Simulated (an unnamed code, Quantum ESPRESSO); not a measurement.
# 1T-ZrSSe, 1 layer: the energy at a withheld member of a series

How the rows were computed: Quantum ESPRESSO 7.5, PBE, GBRV ultrasoft. Cell and atoms are first relaxed; each strained cell is then held and the atoms relax in it. A periodic run with 15 Å of vacuum in the starting cell and a dipole correction gives the vacuum levels, and bands follow along a path. The series steps biaxial strain. Energies count from the lowest.

```tsv
biaxial strain	energy (eV)
-4 %	0.1102
-3 %	0.0607
-2 %	0.0264
-1 %	0.0065
0 %	0.0000
1 %	0.0061
2 %	0.0241
3 %	0.0532
```

One more run was made and is withheld. What is the energy at 4 %?

**Fit.** The rows at 2 % and 3 % give a slope of (0.0532 − (0.0241))/(3 − (2)) = 0.0291, so a straight line gives 0.0823 eV. A parabola through these and the row at 1 % gives 0.0934 eV.

**Check.** 0.0926 eV. The line misses by −0.0103 and the parabola by +0.0008 eV. The parabola does better.

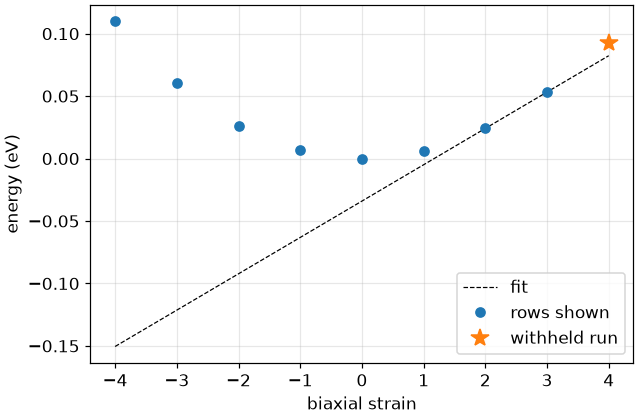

The rows shown, the fit and the withheld run.

**Limits.** Semilocal gaps are too small; the 1×1 cell can't ripple over many cells under compression as a free sheet would. No spin-orbit coupling.

Wall times in the study that this comes from, which may hold more runs than are used here (PBE, ZrSeS, 3 atoms), all on 4 MPI ranks of Arm Neoverse V1, shared host:

| program | run | k-mesh | cutoff | runs | wall time |
| --- | --- | --- | --- | --- | --- |
| Quantum ESPRESSO's pw.x | relaxation of atoms | 12×12×1 | 50 Ry | 9 | 28 s to 2.6 min each |
| Quantum ESPRESSO's pw.x | SCF | 12×12×1 | 40 Ry | 9 | 52 to 69 s each |
| Quantum ESPRESSO's pp.x | post-processing | – | – | 9 | 1.2 to 1.4 s each |
| Quantum ESPRESSO's pw.x | bands at fixed density | – | 40 Ry | 9 | 25 to 28 s each |

Each time is that of one step. Some steps read the files of earlier runs, which need not all be listed here.

[Logs are printed without paths, hosts, clocks, repeated set-up lines and the standing remarks that a program may print on its own settings, such as how far it seeks lower states.]
